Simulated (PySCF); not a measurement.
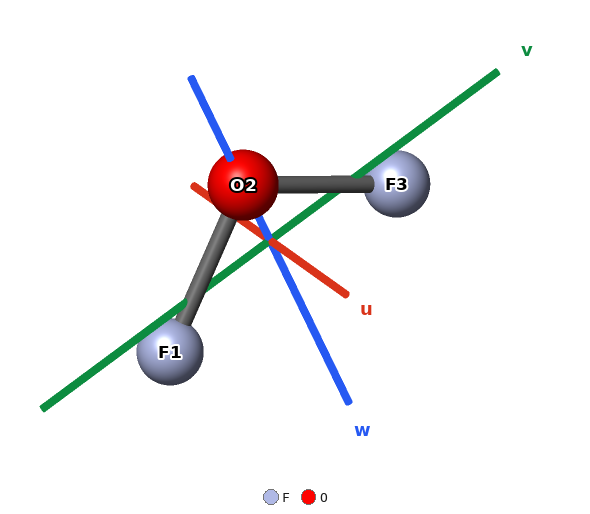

The lines u, v and w are the principal axes of the static dipole polarisability. Computed geometry: PBE0-D3(BJ)/def2-SVP optimisation. No frequency run is at hand to confirm it as a minimum. Computed with B3LYP/def2-SVPD (PySCF 2.14.0).

> Along which axis is the molecule most polarisable, and along which least?

Most along v (in the molecular plane), least along u (normal to the molecular plane).

> Give the three principal values.

u 9.6, v 19.3, w 12.8 bohr³; mean 13.9, anisotropy 8.5 bohr³.

Time and hardware: the TDDFT B3LYP/def2-SVPD run behind this (3 atoms in its input) took 5.1 s of wall time on one thread of Intel Xeon Platinum 8488C, with a peak memory of 0.4 GiB. The host was shared, so the time is rough.
